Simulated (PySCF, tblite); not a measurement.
# C4H4S: deprotonation

Wanted: deprotonation for C4H4S (`c1ccsc1`).

Computed with tblite 0.8.0 and PySCF 2.14.0 and routines of our own; the level stands in each step. Atoms count from 0.

### Step 1. The system as given

9 atoms, charge 0, multiplicity 1; geometry from: start built from the parent or by distance geometry.

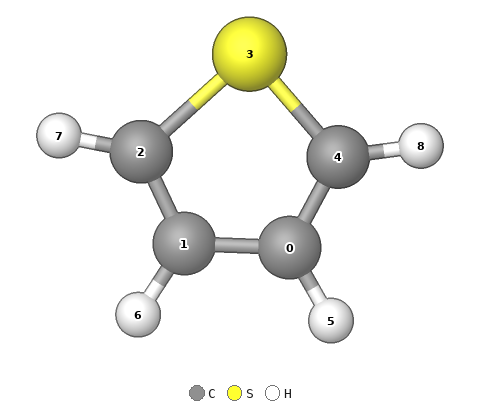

The starting geometry (carbon grey, sulfur yellow, hydrogen white).

### Step 2. Optimising the geometry with GFN2-xTB

Job settings and geometry (Å):

```
{"job": {"kind": "relax", "xc": "GFN2-xTB", "basis": "xTB"}, "charge": 0, "multiplicity": 1}
C      0.515700    -0.779200     0.071300
C     -0.820900    -0.451100     0.093000
C     -1.130900     0.835500    -0.041900
S      0.506300     1.782400    -0.300700
C      1.375400     0.246400    -0.111400
H      0.855300    -1.817300     0.190600
H     -1.595400    -1.229400     0.263600
H     -2.138400     1.260500    -0.033700
H      2.460000     0.164400    -0.181100
```

Started as:

```
$ OMP_NUM_THREADS=1 python redox_run.py task.json out
```

This one command runs all jobs of the session in turn.

Log:

```text
step      E/eV     max force
  0    -375.49675    2.791
  1    -375.72356    1.985
  2    -375.84892    1.135
  3    -375.91165    1.021
  4    -375.94454    0.645
  5    -375.98336    0.474
  6    -375.99818    0.389
  7    -376.00812    0.222
  8    -376.01136    0.179
  9    -376.01315    0.112
 10    -376.01402    0.076
 11    -376.01432    0.034
 12    -376.01438    0.013
 13    -376.01439    0.009
```

Step by step:

```csv
step,energy from step 0 (eV),largest force (eV/Å)
0,0.0000,2.7906
1,-0.2268,1.9851
2,-0.3522,1.1347
3,-0.4149,1.0212
4,-0.4478,0.6455
5,-0.4866,0.4744
6,-0.5014,0.3894
7,-0.5114,0.2217
8,-0.5146,0.1786
9,-0.5164,0.1116
10,-0.5173,0.0763
11,-0.5176,0.0341
12,-0.5176,0.0132
13,-0.5176,0.0088
```

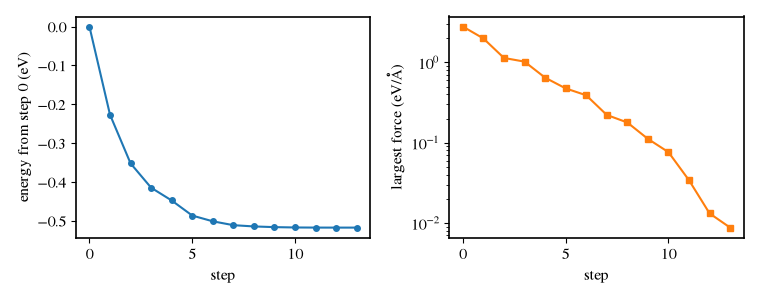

Energy and force, step by step.

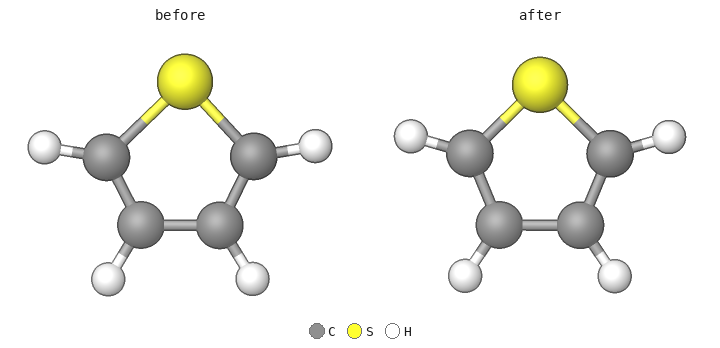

The geometry before (left) and after (right).

Distances of close pairs at the start and the end, largest changes first:

```csv
bond,before (Å),after (Å),change (Å)
C2–S3,1.909,1.719,-0.190
S3–C4,1.775,1.719,-0.056
C0–C1,1.376,1.415,+0.038
C1–H6,1.111,1.075,-0.036
C1–C2,1.330,1.356,+0.026
C0–H5,1.099,1.075,-0.024
C2–H7,1.094,1.072,-0.022
C4–H8,1.090,1.072,-0.018
```

The end geometry stands in the next job.

### Step 3. Vibrational analysis with GFN2-xTB

Job settings and geometry (Å):

```
{"job": {"kind": "ir", "xc": "GFN2-xTB", "basis": "xTB"}, "charge": 0, "multiplicity": 1}
C      0.527744    -0.838211     0.076276
C     -0.845572    -0.501241     0.115774
C     -1.058054     0.827259    -0.052826
S      0.411085     1.694662    -0.265327
C      1.321454     0.243097    -0.122553
H      0.902598    -1.839271     0.191996
H     -1.633754    -1.217526     0.263396
H     -1.988522     1.358587    -0.064623
H      2.390144     0.284631    -0.192470
```

Log:

```text
mode    cm-1     km/mol
  1     403.8      0.05
  2     530.8      0.00
  3     590.0      0.86
  4     740.9      4.81
  5     746.5     25.35
  6     749.9      0.60
  7     830.1      2.59
  8     836.7     23.45
  9     851.5      0.00
 10     865.5      3.41
 11    1068.6      2.15
 12    1081.9      0.16
 13    1083.9      0.68
 14    1200.6      3.40
 15    1346.7     11.58
 16    1445.7     26.89
 17    1547.3      2.43
 18    3126.2     11.92
 19    3135.1     29.35
 20    3165.3     11.44
 21    3167.7      5.81
ZPE 170.555  H(298)-E 183.996  G(298)-E 100.640 kJ/mol  S 279.58 J/(mol K)
```

Which atoms move in the most intense modes:

```csv
cm⁻¹,km/mol,atoms
746,25.4,"H7 45 %, H8 23 %, H6 11 %, H5 11 %"
837,23.4,"C4 33 %, C2 33 %, S3 15 %"
1347,11.6,"C1 25 %, C0 25 %, C4 12 %, C2 12 %"
1446,26.9,"C0 30 %, C1 30 %, C4 19 %, C2 18 %"
3126,11.9,"H6 47 %, H5 44 %"
3135,29.4,"H5 45 %, H6 42 %"
3165,11.4,H8 86 %
3168,5.8,H7 86 %
```

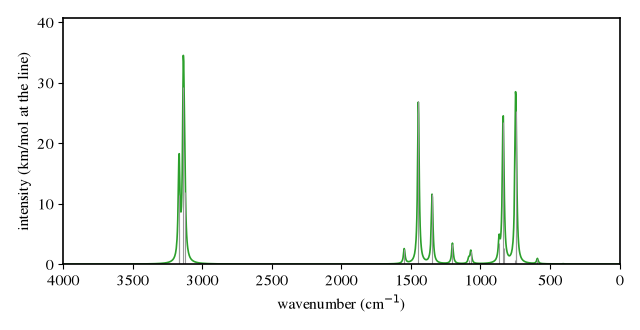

The infrared spectrum from these modes, unscaled. Lines are broadened to a width of 14 cm⁻¹ (Lorentzian).

### Step 4. Geometry optimisation at PBE0-D3(BJ)/ma-def2-SVP

The job, as its differences from that of step 3:

```diff
@@ -1,2 +1,2 @@
-{"job": {"kind": "ir", "xc": "GFN2-xTB", "basis": "xTB"}, "charge": 0, "multiplicity": 1}
+{"job": {"xc": "PBE0", "basis": "ma-def2-SVP", "d3": "d3bj", "grid": 1, "kind": "geom"}, "charge": 0, "multiplicity": 1}
 C      0.527744    -0.838211     0.076276
```

Log:

```text
step   0  E = -552.45957962  max force = 0.013395
step   1  E = -552.46098555  max force = 0.001588
step   2  E = -552.46099557  max force = 0.000072
optimisation converged
```

Run time: 7.3 s. Hardware: 1 thread of AMD EPYC 9R14, shared host.

Step by step:

```csv
step,energy from step 0 (eV),largest force component (eV/Å)
0,0.0000,0.6888
1,-0.0383,0.0817
2,-0.0385,0.0037
```

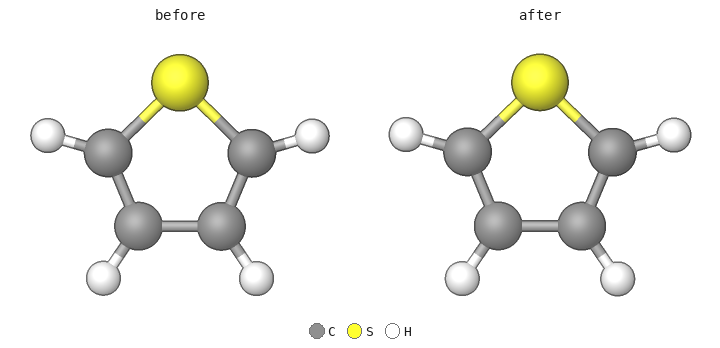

Before and after, at one scale.

Distances of close pairs at the start and the end, largest changes first:

```csv
bond,before (Å),after (Å),change (Å)
C2–H7,1.072,1.090,+0.018
C4–H8,1.072,1.090,+0.018
C0–H5,1.075,1.091,+0.016
C1–H6,1.075,1.091,+0.016
C1–C2,1.356,1.371,+0.015
C0–C4,1.356,1.371,+0.015
C0–C1,1.415,1.425,+0.010
C2–S3,1.719,1.718,-0.001
```

The end geometry stands in the next job.

```csv
at the end point,value
point group (found at 0.08 Å tolerance),C2v
"rotational constants (GHz, main isotopes)","8.034, 5.405, 3.231"
dipole moment (D),0.54
```

### Step 5. Harmonic vibrations (C₄H₄S): PBE0-D3(BJ)/ma-def2-SVP

Job settings and geometry (Å):

```
{"job": {"xc": "PBE0", "basis": "ma-def2-SVP", "d3": "d3bj", "grid": 2, "kind": "hessian"}, "charge": 0, "multiplicity": 1}
C      0.532575    -0.842096     0.083613
C     -0.850871    -0.503141     0.119729
C     -1.066153     0.838345    -0.060944
S      0.409825     1.690480    -0.276239
C      1.333966     0.250382    -0.123368
H      0.919607    -1.854969     0.205631
H     -1.655477    -1.223979     0.273342
H     -2.016001     1.371752    -0.079091
H      2.420535     0.284709    -0.195770
```

Log:

```text
coarse grid: 8448 points
cycle   1  E = -552.3782733761  dE =  7.931e-01  |g| = 2.810e-01  |ddm| = 6.681e+00
cycle   2  E = -552.3564143683  dE =  2.186e-02  |g| = 3.937e-01  |ddm| = 1.538e+00
cycle   3  E = -552.4003847719  dE = -4.397e-02  |g| = 5.837e-02  |ddm| = 1.165e+00
cycle   4  E = -552.4013154170  dE = -9.306e-04  |g| = 2.478e-02  |ddm| = 2.581e-01
cycle   5  E = -552.4014725745  dE = -1.572e-04  |g| = 6.502e-03  |ddm| = 8.509e-02
cycle   6  E = -552.4014838564  dE = -1.128e-05  |g| = 1.542e-03  |ddm| = 2.904e-02
cycle   7  E = -552.4014844597  dE = -6.033e-07  |g| = 1.497e-04  |ddm| = 1.083e-02
final grid: 78072 points
cycle   8  E = -552.4609882625  dE = -1.111e-05  |g| = 7.923e-03  |ddm| = 1.408e-01
cycle   9  E = -552.4609636698  dE =  2.459e-05  |g| = 1.198e-02  |ddm| = 4.108e-02
cycle  10  E = -552.4610055613  dE = -4.189e-05  |g| = 1.134e-03  |ddm| = 3.231e-02
cycle  11  E = -552.4610059270  dE = -3.658e-07  |g| = 2.619e-04  |ddm| = 2.684e-03
cycle  12  E = -552.4610059448  dE = -1.772e-08  |g| = 2.628e-05  |ddm| = 1.120e-03
cycle  13  E = -552.4610059450  dE = -2.022e-10  |g| = 7.639e-06  |ddm| = 2.282e-04
cycle  14  E = -552.4610059450  dE = -6.253e-12  |g| = 6.044e-06  |ddm| = 2.790e-05
converged SCF energy = -552.4610059450

mode    cm-1
  1     466.3
  2     581.6
  3     624.4
  4     697.4
  5     726.6
  6     769.7
  7     863.8
  8     886.1
  9     891.2
 10     928.8
 11    1065.0
 12    1088.1
 13    1091.7
 14    1266.4
 15    1404.4
 16    1489.0
 17    1581.9
 18    3232.7
 19    3245.2
 20    3275.9
 21    3278.3
ZPE 176.176  H(298)-E 189.252  G(298)-E 106.421 kJ/mol  S 277.82 J/(mol K)
```

Wall time 76 s (1 thread of AMD EPYC 9R14, shared host); peak memory 1.7 GiB.

Zero-point energy 176.18 kJ/mol (xTB gave 170.56).

### Step 6. Single point (C₄H₄S): wB97X-D3(BJ)/ma-def2-TZVP

Geometry: PBE0-D3(BJ)/ma-def2-SVP.

The job, as its differences from that of step 5:

```diff
@@ -1,2 +1,2 @@
-{"job": {"xc": "PBE0", "basis": "ma-def2-SVP", "d3": "d3bj", "grid": 2, "kind": "hessian"}, "charge": 0, "multiplicity": 1}
+{"job": {"kind": "sp", "xc": "wB97X", "basis": "ma-def2-TZVP", "d3": "d3bj", "grid": 2}, "charge": 0, "multiplicity": 1}
 C      0.532575    -0.842096     0.083613
```

Log:

```text
coarse grid: 8448 points
cycle   1  E = -553.1532227936  dE =  1.059e+00  |g| = 2.367e-01  |ddm| = 2.523e+00
cycle   2  E = -553.1697123275  dE = -1.649e-02  |g| = 1.250e-01  |ddm| = 3.178e-01
cycle   3  E = -553.1727718614  dE = -3.060e-03  |g| = 5.667e-02  |ddm| = 1.632e-01
cycle   4  E = -553.1736602102  dE = -8.883e-04  |g| = 1.100e-02  |ddm| = 8.923e-02
cycle   5  E = -553.1737052762  dE = -4.507e-05  |g| = 3.609e-03  |ddm| = 3.178e-02
cycle   6  E = -553.1737093442  dE = -4.068e-06  |g| = 1.128e-03  |ddm| = 9.470e-03
final grid: 78072 points
cycle   7  E = -553.1651557728  dE = -3.135e-05  |g| = 2.311e-03  |ddm| = 4.015e-02
cycle   8  E = -553.1651563922  dE = -6.195e-07  |g| = 1.862e-03  |ddm| = 5.063e-03
cycle   9  E = -553.1651571735  dE = -7.813e-07  |g| = 2.424e-04  |ddm| = 1.625e-03
cycle  10  E = -553.1651571953  dE = -2.181e-08  |g| = 1.165e-04  |ddm| = 7.067e-04
cycle  11  E = -553.1651571992  dE = -3.853e-09  |g| = 3.199e-05  |ddm| = 1.635e-04
converged SCF energy = -553.1651571992
```

Wall time 5.4 s (1 thread of AMD EPYC 9R14, shared host); peak memory 0.69 GiB.

### Step 7. Relaxing the molecule with GFN2-xTB

This step treats C₄H₃S−, `[c-]1cccs1`.

Job settings and geometry (Å):

```
{"job": {"kind": "relax", "xc": "GFN2-xTB", "basis": "xTB"}, "charge": -1, "multiplicity": 1}
C      0.548800    -0.848200     0.078300
C     -0.861600    -0.494500     0.096700
C     -1.048700     0.830700    -0.057800
S      0.407300     1.705100    -0.296800
C      1.330700     0.246500    -0.112000
H      0.908600    -1.856700     0.196900
H     -1.655100    -1.218200     0.262300
H      2.432000     0.293700    -0.190700
```

Log:

```text
step      E/eV     max force
  0    -365.52003    3.535
  1    -365.70917    1.362
  2    -365.76010    0.660
  3    -365.78179    0.284
  4    -365.78552    0.196
  5    -365.78757    0.105
  6    -365.78833    0.081
  7    -365.78885    0.065
  8    -365.78924    0.076
  9    -365.78956    0.054
 10    -365.78970    0.024
 11    -365.78974    0.013
 12    -365.78975    0.011
 13    -365.78976    0.010
```

Step by step:

```csv
step,energy from step 0 (eV),largest force (eV/Å)
0,0.0000,3.5350
1,-0.1891,1.3622
2,-0.2401,0.6605
3,-0.2618,0.2836
4,-0.2655,0.1962
5,-0.2675,0.1053
6,-0.2683,0.0811
7,-0.2688,0.0653
8,-0.2692,0.0760
9,-0.2695,0.0545
10,-0.2697,0.0239
11,-0.2697,0.0131
12,-0.2697,0.0112
13,-0.2697,0.0099
```

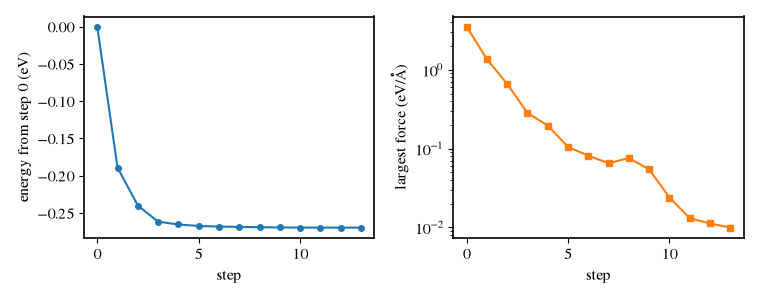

Energy and largest force along the relaxation.

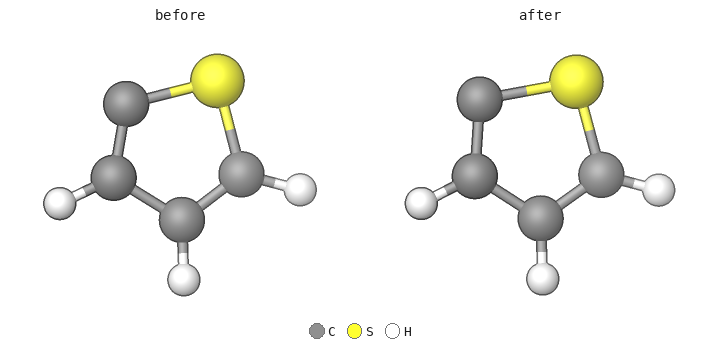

The geometry before (left) and after (right).

Distances of close pairs at the start and the end, largest changes first:

```csv
bond,before (Å),after (Å),change (Å)
C2–S3,1.715,1.787,+0.071
C0–C1,1.454,1.419,-0.035
C1–C2,1.347,1.380,+0.033
C4–H7,1.105,1.078,-0.027
C0–H5,1.077,1.089,+0.012
C1–H6,1.087,1.091,+0.004
C0–C4,1.359,1.356,-0.002
S3–C4,1.736,1.736,-0.000
```

The end geometry stands in the next job.

### Step 8. Vibrational analysis with GFN2-xTB

Job settings and geometry (Å):

```
{"job": {"kind": "ir", "xc": "GFN2-xTB", "basis": "xTB"}, "charge": -1, "multiplicity": 1}
C      0.541442    -0.838413     0.077134
C     -0.828045    -0.467469     0.102971
C     -1.158937     0.861319    -0.070180
S      0.416565     1.677799    -0.277836
C      1.356497     0.226811    -0.123562
H      0.908560    -1.856109     0.200712
H     -1.605418    -1.217281     0.256941
H      2.431457     0.271898    -0.189316
```

Log:

```text
mode    cm-1     km/mol
  1     390.4      2.89
  2     512.1      0.16
  3     524.9      2.14
  4     657.3     24.88
  5     664.0      1.72
  6     767.9     12.97
  7     777.2      0.00
  8     827.8      8.80
  9     830.6      0.26
 10    1064.9      6.26
 11    1072.5      0.36
 12    1169.0     10.68
 13    1284.4     27.48
 14    1379.5      7.31
 15    1525.3     30.13
 16    2919.9    187.06
 17    2945.1    395.59
 18    3058.3    119.50
ZPE 133.810  H(298)-E 147.437  G(298)-E 62.145 kJ/mol  S 286.07 J/(mol K)
```

The strongest bands and the atoms that carry them (share of the mass-weighted mode):

```csv
cm⁻¹,km/mol,atoms
657,24.9,"C2 48 %, S3 21 %, C0 16 %"
768,13.0,"C2 27 %, C4 26 %, C0 15 %, C1 13 %"
1169,10.7,"H6 61 %, C2 20 %"
1284,27.5,"C0 23 %, H5 22 %, C4 19 %, C1 13 %"
1525,30.1,"C0 46 %, C4 33 %"
2920,187.1,"H6 56 %, H5 37 %"
2945,395.6,"H5 55 %, H6 36 %"
3058,119.5,H7 91 %
```

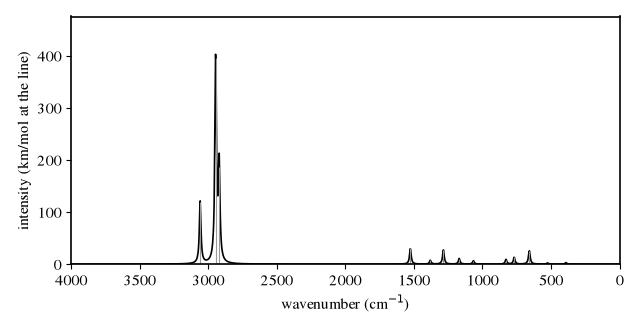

The infrared spectrum from these modes, unscaled. Lines are broadened to a width of 14 cm⁻¹ (Lorentzian).

### Step 9. Geometry optimisation at PBE0-D3(BJ)/ma-def2-SVP

This step treats C₄H₃S−, `[c-]1cccs1`.

The job, as its differences from that of step 8:

```diff
@@ -1,2 +1,2 @@
-{"job": {"kind": "ir", "xc": "GFN2-xTB", "basis": "xTB"}, "charge": -1, "multiplicity": 1}
+{"job": {"xc": "PBE0", "basis": "ma-def2-SVP", "d3": "d3bj", "grid": 1, "kind": "geom"}, "charge": -1, "multiplicity": 1}
 C      0.541442    -0.838413     0.077134
```

Log:

```text
step   0  E = -551.83391744  max force = 0.018540
step   1  E = -551.83597059  max force = 0.004561
step   2  E = -551.83602838  max force = 0.000547
step   3  E = -551.83602825  max force = 0.000647
step   4  E = -551.83603280  max force = 0.000162
optimisation converged
```

It took 11 s on 1 thread of AMD EPYC 9R14, shared host.

The steps of the relaxation:

```csv
step,energy from step 0 (eV),largest force component (eV/Å)
0,0.0000,0.9534
1,-0.0559,0.2345
2,-0.0574,0.0281
3,-0.0574,0.0333
4,-0.0576,0.0083
```

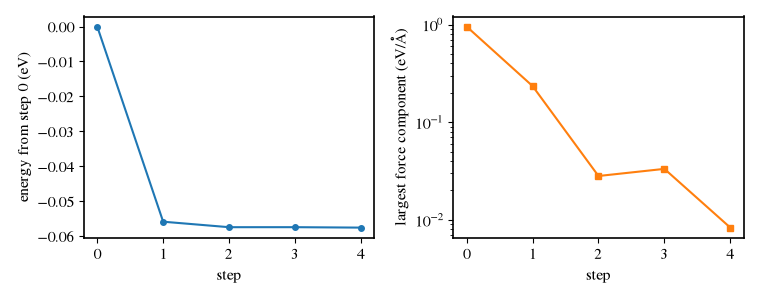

Energy and largest force along the relaxation.

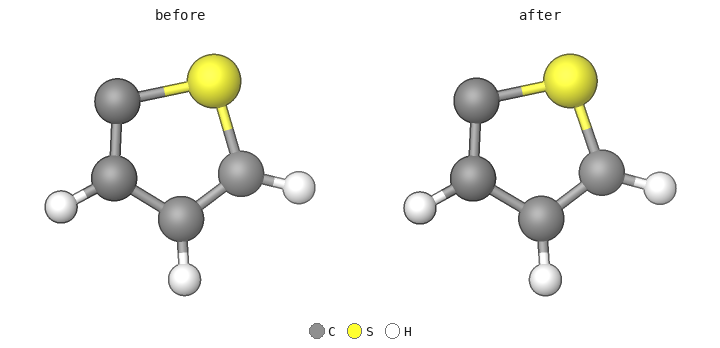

Before and after, at one scale.

Close pairs (by a distance rule), those that changed most:

```csv
bond,before (Å),after (Å),change (Å)
C2–S3,1.787,1.740,-0.047
C0–C4,1.356,1.375,+0.019
C0–C1,1.419,1.435,+0.016
C1–C2,1.380,1.395,+0.015
C4–H7,1.078,1.092,+0.015
C1–H6,1.091,1.099,+0.008
C0–H5,1.089,1.097,+0.008
S3–C4,1.736,1.742,+0.007
```

The end geometry stands in the next job.

```csv
at the end point,value
point group (found at 0.08 Å tolerance),Cs
"rotational constants (GHz, main isotopes)","8.109, 5.647, 3.329"
```

### Step 10. Harmonic vibrations (C₄H₃S−, [c-]1cccs1): PBE0-D3(BJ)/ma-def2-SVP

Job settings and geometry (Å):

```
{"job": {"xc": "PBE0", "basis": "ma-def2-SVP", "d3": "d3bj", "grid": 2, "kind": "hessian"}, "charge": -1, "multiplicity": 1}
C      0.552503    -0.828925     0.089350
C     -0.837720    -0.473342     0.110009
C     -1.168089     0.867252    -0.090873
S      0.364364     1.661080    -0.309075
C      1.373290     0.251531    -0.133764
H      0.930668    -1.848338     0.234553
H     -1.611821    -1.235055     0.278643
H      2.463626     0.267696    -0.199374
```

Log:

```text
coarse grid: 7832 points
cycle   1  E = -551.6955774644  dE =  7.117e-01  |g| = 4.682e-01  |ddm| = 7.083e+00
cycle   2  E = -551.5272437351  dE =  1.683e-01  |g| = 8.700e-01  |ddm| = 4.298e+01
cycle   3  E = -551.7689529560  dE = -2.417e-01  |g| = 1.522e-01  |ddm| = 4.079e+01
cycle   4  E = -551.7747067527  dE = -5.754e-03  |g| = 6.121e-02  |ddm| = 9.863e-01
cycle   5  E = -551.7756973843  dE = -9.906e-04  |g| = 1.533e-02  |ddm| = 7.130e-01
cycle   6  E = -551.7757669944  dE = -6.961e-05  |g| = 5.480e-03  |ddm| = 8.516e-02
cycle   7  E = -551.7757754120  dE = -8.418e-06  |g| = 1.427e-03  |ddm| = 2.992e-02
final grid: 72696 points
cycle   8  E = -551.8360370763  dE = -7.972e-06  |g| = 8.113e-03  |ddm| = 1.742e-01
cycle   9  E = -551.8360152569  dE =  2.182e-05  |g| = 1.181e-02  |ddm| = 1.386e-01
cycle  10  E = -551.8360553513  dE = -4.009e-05  |g| = 7.915e-04  |ddm| = 8.416e-02
cycle  11  E = -551.8360555182  dE = -1.669e-07  |g| = 3.435e-04  |ddm| = 4.717e-03
cycle  12  E = -551.8360555496  dE = -3.147e-08  |g| = 6.764e-05  |ddm| = 2.354e-03
cycle  13  E = -551.8360555504  dE = -7.557e-10  |g| = 4.550e-05  |ddm| = 1.086e-03
cycle  14  E = -551.8360555510  dE = -5.882e-10  |g| = 7.103e-06  |ddm| = 3.451e-04
cycle  15  E = -551.8360555510  dE = -1.467e-11  |g| = 1.876e-06  |ddm| = 6.385e-05
converged SCF energy = -551.8360555510

mode    cm-1
  1     475.0
  2     586.2
  3     609.3
  4     643.9
  5     701.7
  6     793.4
  7     797.5
  8     831.1
  9     869.5
 10    1035.7
 11    1049.3
 12    1195.2
 13    1307.3
 14    1413.3
 15    1527.3
 16    3124.6
 17    3160.3
 18    3224.0
ZPE 139.631  H(298)-E 152.716  G(298)-E 68.283 kJ/mol  S 283.19 J/(mol K)
```

It took 62 s on 1 thread of AMD EPYC 9R14, shared host; peak memory 1.6 GiB.

Zero-point energy 139.63 kJ/mol (xTB gave 133.81).

[end of part 1 of 2]
